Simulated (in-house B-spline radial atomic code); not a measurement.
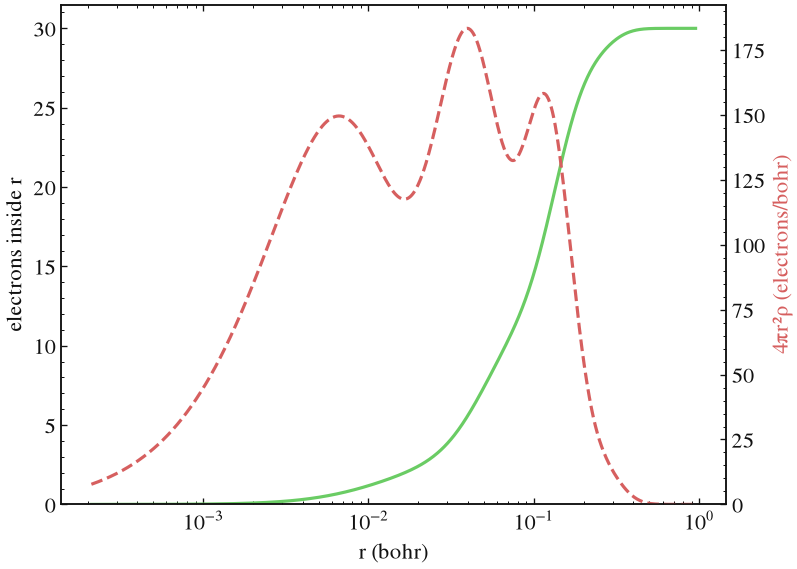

The americium ion Am⁶⁵⁺ in the configuration [Ar] 3d10 4s2. All numbers are computed, not measured: scalar-relativistic (spin-free one-electron X2C) PBE0, spin-polarised, spherical fractional occupations, Fermi nucleus, basis-set limit (an in-house B-spline radial code). Radial functions and radii carry no picture-change correction.

The plot shows the number of electrons inside radius r (solid) and the radial density 4πr²ρ (dashed).

What does the plot show?

The count levels off at 30 electrons. Half of them lie within 0.103 bohr, 90 % within 0.213 bohr and 99 % within 0.364 bohr. The radial density has minima at 0.016 and 0.075 bohr, where the count stands at 2.0 and 11.0; these part the shells that the density resolves.

The run behind this needed 0.23 s on one thread (processor not recorded).
